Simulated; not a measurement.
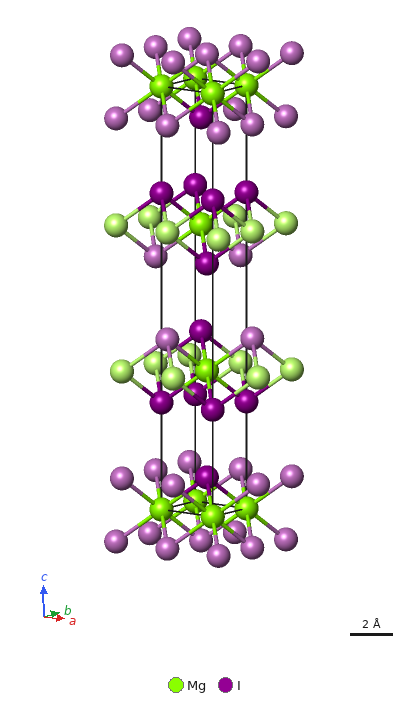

The input geometry (ball-and-stick view of the cell 3 times as large as that of the calculation, set on its symmetry axes, seen slightly off an axis; neighbours outside the cell are drawn fainter).

# Run report: MgI2, single-point calculation

- system: MgI2 (R-3m, 3 atoms in the cell)
- method: DFT, PBE0, plane waves, PAW

The structure was built on a prototype by a generator. The run did not end well. The geometry comes from this level: r2scan-rvv10.

**Input file**
```yaml
crystal:
  lattice:
    - [2.0786781694, 1.2001254006, 6.8923444867]
    - [-2.0786781694, 1.2001254006, 6.8923444867]
    - [0.0, -2.4002508013, 6.8923444867]
  atoms:
    - { symbol: Mg, position: [0.0, 0.0, 0.0] }
    - { symbol: I, position: [0.2526882514, 0.2526882514, 0.2526882514] }
    - { symbol: I, position: [0.7473117486, 0.7473117486, 0.7473117486] }
kpoints:
  mp_grid: { grid: [6, 6, 6] }
  band_path:
    path:
      - [0.0, 0.0, 0.0]
      - [0.5, 0.5, 0.5]
      - [0.8131204605, 0.1868795395, 0.5]
      - [0.5, -0.1868795395, 0.1868795395]
      - [0.5, 0.0, 0.0]
      - [0.3434397698, -0.3434397698, 0.0]
      - [0.6565602302, 0.0, 0.3434397698]
      - [0.5, 0.0, 0.5]
      - [0.0, 0.5, 0.5]
    npoints: 1
hamiltonian:
  xc: pbe0
scf:
  occupations: { method: fixed }
  n_extra_bands: 4
output:
  forces: true
  stress: true
  eigenvalues: true
```

Run on 2 threads of Arm Neoverse V2, 24 GiB of memory available, shared host.

Launch command:
```bash
dft run input.yaml --threads 2 --pin off --max-ram 2211MiB --backend cpu --events-out ev --progress --plain --runs-dir out
```

**Output**
```
Warning: output.stress: scf.convergence.dr2_threshold = 1e-7 eV (the SCF's general default) is looser than the 3e-10 eV advised for a printed stress (1e-10 eV for each atom of the cell: 3). What an SCF threshold leaves in a stress goes as its square root, and in the free energy as the threshold itself, and one threshold admits the most on a small cell: of the crystals measured, under no hybrid functional and no lock of the moments, on runs that ended without the residual-converged pass, on stresses that held no estimate of that error, the worst erred by over 100 MPa in a component at 1e-7 eV an atom and by under 5 at 1e-10. Set scf.convergence.dr2_threshold to 3e-10 eV or tighter. The threshold is an SCF's pass mark: one that does not reach it within its budget of iterations ends unconverged, or closes short of it on a stop that the run arms, and scf.convergence.dr2_threshold's page says what that costs each kind of run
Warning: output.stress: scf.exx.energy_threshold = 1e-6 eV is looser than the 3e-8 eV advised for a stress under a hybrid functional (1e-8 eV for each atom of the cell: 3). Every SCF of the exchange loop can meet its threshold on dr2 while the loop round them stops early: no threshold on dr2 bounds what that leaves in the stress. Set scf.exx.energy_threshold to 3e-8 eV or tighter. The threshold is the loop's pass mark: a loop that does not reach it within its budget of cycles ends unconverged, and scf.exx.energy_threshold's page has the law
basis.fft_grid_basis auto: the FFT boxes are laid along the combinations [[1, 0, -1], [0, 1, -1], [0, 0, 1]] of the cell's own vectors, 4.157, 4.157 and 7.298 Å long. The dense box has 30×30×50 points. Along the cell's own vectors, as sized, it would have 50×50×50, 2.78 times as many. Of the 12 symmetry operations that the crystal satisfies within crystal.symmetry.tolerance (time reversal apart; of a slab, those that keep its plane) the dense box along the cell's own vectors carries 12, and the one as laid loses 8 of those. basis.fft_grid_basis: typed keeps the cell's own vectors: state it where this run's energies or levels are differenced outside the engine with another run's, or held beside a run that keeps those vectors.
scf.n_extra_bands = 4 over 22 filled bands (N_el = 44.0): the run solves 26 bands
Engine: dft, aarch64-unknown-linux-gnu
Pseudopotentials: kind: paw
Pseudopotential: Mg, paw, valence charge 10, recommended cutoff 420 eV (normal), Mg.paw
Pseudopotential: I, paw, valence charge 17, recommended cutoff 420 eV (normal), I.paw
Functional definition: PBE0
  parameter a = 0.25
  parameter kappa = 0.804
  parameter beta = 0.06672455060314922
  exchange = (1 - a)*pbe_x(kappa = kappa, mu = beta*pi^2/3) + a*exact_x
  correlation = pbe_c(beta = beta)
davidson cushion auto → on  (no smearing: the cushion is to keep the highest requested band from converging to the state above it; pin scf.eigensolver.cushion to override)
Crystal: 3 atoms, lattice volume = 103.165 Å³
Basis set: ecut = 420 eV, 1991 PW (Γ), FFT grids on a1−a3, a2−a3, a3, exchange–correlation on 60×60×100 points (8 copies of the dense FFT grid, shifted against one another)
Bands: 26, of which v1, the nominal top of the filled ones, is band 22 counted from 1 (21 counted from 0)
Symmetry: 12 space group operations
Space group: R-3m (ITA 166), of the structure as read, at distance tolerance 4.7e-5 Å
k-points: 32 of 216
Non-local potential: Mg, projectors of the file, l = 0: 3, l = 1: 2, l = 2: 1
Non-local potential: I, projectors of the file, l = 0: 2, l = 1: 2, l = 2: 2, l = 3: 2
PAW form: soft (Blöchl's): semilocal exchange-correlation on the pseudo side does not see the compensation charge
PAW frozen core: Mg, regenerated for the run's functional, and the local potential with it (the file was generated under x = pbe(κ = 0.804, μ = 0.2195149727645171), c = pbe(β = 0.06672455060314922))
PAW frozen core: I, regenerated for the run's functional, and the local potential with it (the file was generated under x = pbe(κ = 0.804, μ = 0.2195149727645171), c = pbe(β = 0.06672455060314922))
PAW one-centre angular grid: Mg, 110 points (default); XC on 64 Gauss nodes
PAW one-centre angular grid: I, 590 points (default); XC on 64 Gauss nodes
Initial density: superposition of atomic densities (neutral atoms: chi_scale 0, normalization atom), corrected by the library's trained network
Initial wavefunctions: pseudopotential atomic-orbital guess
Functional: x = pbe(κ = 0.804, μ = 0.2195149727645171), c = pbe(β = 0.06672455060314922), warm-up for x = 0.75 pbe(κ = 0.804, μ = 0.2195149727645171) + 0.25 exact, c = pbe(β = 0.06672455060314922)
SCF iter   1: F=—  HF=-16952.779165 eV  |F-HF|=—  |Δ(HF+E_count)|=         —  Δρ=8.57e-4  dr2=1.09e-3  ethr=1.77e-3  ⟨swp⟩=9.7  Hψ=3674  notcnv=0
preconditioner: auto → none  [insulator: Δε(μ)=3.251 eV  Ē_g=9.865 eV  n_scr=28 (ndim 8)  ℏωp=14.6 eV  f_vac=0.099]
SCF iter   2: F=-16952.779792 eV  HF=-16952.779829 eV  |F-HF|=3.69e-5  |Δ(HF+E_count)|=   6.64e-4  Δρ=3.75e-4  dr2=2.01e-4  ethr=2.47e-6  ⟨swp⟩=5.6  Hψ=3179  notcnv=0  defer=4
SCF 1 stopped early in 2 iterations: F = -16952.779792 eV  dr2 = 2.01e-4
  greatest PAW one-centre occupation: 1.000 electrons in one spin orbital (limit 2), on the Mg atom at site 0 (counted from 0), in its partial waves of l = 0
Initial density: handed on by an earlier stage of this run
Initial wavefunctions: those handed on with the density
Functional: x = 0.75 pbe(κ = 0.804, μ = 0.2195149727645171) + 0.25 exact, c = pbe(β = 0.06672455060314922)
Frozen-core exchange: fock
SCF iter   1: F=—  HF=-16961.080058 eV  |F-HF|=—  |Δ(HF+E_count)|=         —  Δρ=2.41e-3  dr2=8.41e-3  ethr=4.58e-6  ⟨swp⟩=6.8  Hψ=3782  notcnv=0
preconditioner: auto → none  [insulator: Δε(μ)=4.890 eV  Ē_g=11.973 eV  n_scr=28 (ndim 8)  ℏωp=14.6 eV  f_vac=0.099]
SCF iter   2: F=—  HF=-16961.077695 eV  |F-HF|=—  |Δ(HF+E_count)|=   2.36e-3  Δρ=1.06e-3  dr2=2.38e-3  ethr=4.58e-6  ⟨swp⟩=4.0  Hψ=2612  notcnv=0
SCF iter   3: F=—  HF=-16961.077378 eV  |F-HF|=—  |Δ(HF+E_count)|=   3.16e-4  Δρ=4.34e-4  dr2=1.22e-3  ethr=3.68e-6  ⟨swp⟩=3.9  Hψ=2230  notcnv=0
SCF iter   4: F=—  HF=-16961.084550 eV  |F-HF|=—  |Δ(HF+E_count)|=   7.17e-3  Δρ=3.72e-4  dr2=1.49e-4  ethr=7.77e-7  ⟨swp⟩=4.0  Hψ=2991  notcnv=0
iter 5 solved again at ethr=1.40e-8 eV; its pass at ethr=2.83e-7 eV (dr2=6.14e-6 eV) is discarded
SCF iter   5: F=—  HF=-16961.084535 eV  |F-HF|=—  |Δ(HF+E_count)|=   1.51e-5  Δρ=1.19e-4  dr2=2.38e-5  ethr=1.40e-8  ⟨swp⟩=3.0  Hψ=4051  notcnv=0
SCF iter   6: F=—  HF=-16961.084675 eV  |F-HF|=—  |Δ(HF+E_count)|=   1.40e-4  Δρ=6.90e-5  dr2=8.65e-6  ethr=1.40e-8  ⟨swp⟩=4.4  Hψ=3059  notcnv=0
SCF iter   7: F=-16961.084673 eV  HF=-16961.084673 eV  |F-HF|=2.32e-7  |Δ(HF+E_count)|=   1.86e-6  Δρ=2.95e-6  dr2=5.61e-7  ethr=1.40e-8  ⟨swp⟩=3.8  Hψ=2240  notcnv=0
SCF 2 stopped early in 7 iterations: F = -16961.084673 eV  dr2 = 5.61e-7
  Residual-converged pass: ⟨swp⟩=4.1  Hψ=2619  notcnv=0  max |occ|·‖R‖ = 6.4e-6 eV (tolerance 6.7e-6 eV)  dr2=5.66e-7  dr2_onsite=2.70e-8  max |Δocc| = 0.0e0
hybrid outer 1: dexx = +7.858e-3 eV, tail = 5.51e-5 eV
Frozen-core exchange: fock
SCF iter   1: F=—  HF=-16961.084605 eV  |F-HF|=—  |Δ(HF+E_count)|=         —  Δρ=3.28e-5  dr2=2.22e-6  ethr=6.27e-7  ⟨swp⟩=3.1  Hψ=1912  notcnv=0
preconditioner: auto → none  [insulator: Δε(μ)=4.905 eV  Ē_g=11.971 eV  n_scr=28 (ndim 8)  ℏωp=14.6 eV  f_vac=0.100]
SCF iter   2: F=—  HF=-16961.084605 eV  |F-HF|=—  |Δ(HF+E_count)|=   5.65e-7  Δρ=1.71e-5  dr2=1.74e-7  ethr=3.57e-9  ⟨swp⟩=4.1  Hψ=2531  notcnv=0
SCF iter   3: F=—  HF=-16961.084605 eV  |F-HF|=—  |Δ(HF+E_count)|=   4.38e-7  Δρ=3.94e-6  dr2=1.49e-8  ethr=2.54e-10  ⟨swp⟩=4.6  Hψ=2533  notcnv=0  defer=6
SCF iter   4: F=—  HF=-16961.084605 eV  |F-HF|=—  |Δ(HF+E_count)|=   4.80e-9  Δρ=8.06e-7  dr2=9.11e-10  ethr=2.27e-11  ⟨swp⟩=3.5  Hψ=2547  notcnv=0
SCF iter   5: F=-16961.084605 eV  HF=-16961.084605 eV  |F-HF|=1.89e-10  |Δ(HF+E_count)|=   5.00e-9  Δρ=5.34e-7  dr2=3.13e-10  ethr=1.63e-12 (applied; sched 1.07e-12)  ⟨swp⟩=5.4  Hψ=2908  notcnv=0  defer=8
SCF 3 converged in 5 iterations: F = -16961.084605 eV  dr2 = 3.13e-10
```

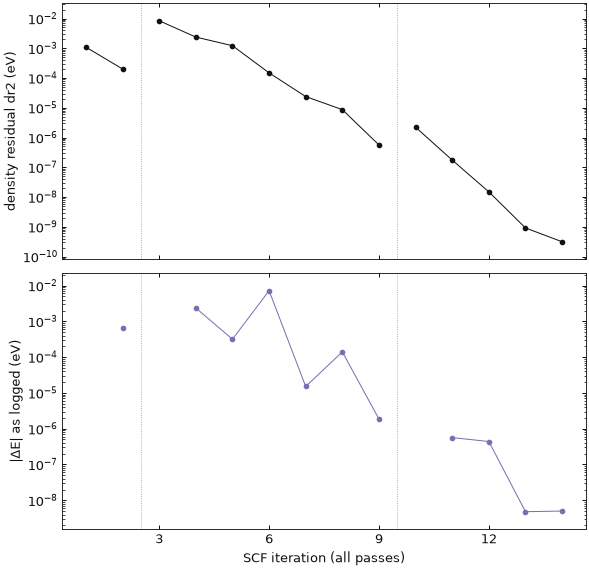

Convergence of the self-consistent field: density residual dr2 and size of the energy change against the SCF iteration. The run starts with a semilocal functional; after that each stretch between dotted lines is one SCF of the hybrid functional between two exact rebuilds of the exchange operator by the outer loop. Early passes are stopped at a loose threshold. The passes take 2, 7 and 5 iterations.

```
  Residual-converged pass: ⟨swp⟩=2.9  Hψ=1843  notcnv=0  max |occ|·‖R‖ = 5.3e-7 eV (tolerance 5.4e-7 eV)  dr2=3.13e-10  dr2_onsite=2.12e-11  max |Δocc| = 0.0e0
```

**Outcome**

- outcome: stopped at the time limit
- space group (tolerance 0.01 Å): R-3m (166)
- wall time: 16 min (CPU time 30 min)
- peak memory: 1.8 GiB

**Diagnosis**

The run was cut off by its time limit, so the output is incomplete. Warnings of the run: the exchange loop's threshold is looser than advised for the stress; the SCF threshold is looser than advised for the printed stress.
